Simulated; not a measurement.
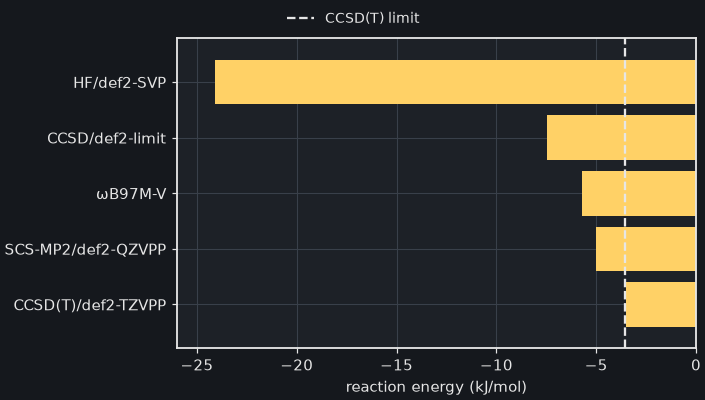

Electronic reaction energy of C₂H₈NP (CN(C)P) + AlH₃O ([OH][AlH2]) → AlPH₄O ([AlH2][O]P) + C₂H₇N (CNC) (SMILES in brackets) at several levels (functionals in def2-TZVPP unless a basis is named), isolated molecules at PBE0-D4 triple-zeta geometries, minima by their frequencies, no zero-point or thermal terms. The line is frozen-core CCSD(T) at the basis limit (MP2 extrapolated from triple and quadruple zeta, plus CCSD(T) less MP2 in a smaller set). The distance of HF/def2-SVP, SCS-MP2/def2-QZVPP and CCSD(T)/def2-TZVPP to the limit includes basis error.

Question: Which level comes closest to the line (CCSD(T) limit), and which misses most?

Answer: Closest CCSD(T)/def2-TZVPP (−3.5 kJ/mol), against −3.5 kJ/mol; farthest HF/def2-SVP (−24.1 kJ/mol).

Question: Give the values.

Answer:
```tsv
level	kJ/mol	less CCSD(T) limit
HF/def2-SVP	−24.1	−20.5
CCSD/def2-limit	−7.5	−3.9
ωB97M-V	−5.7	−2.2
SCS-MP2/def2-QZVPP	−5.0	−1.5
CCSD(T)/def2-TZVPP	−3.5	0.0
CCSD(T) limit	−3.5	0.0
```
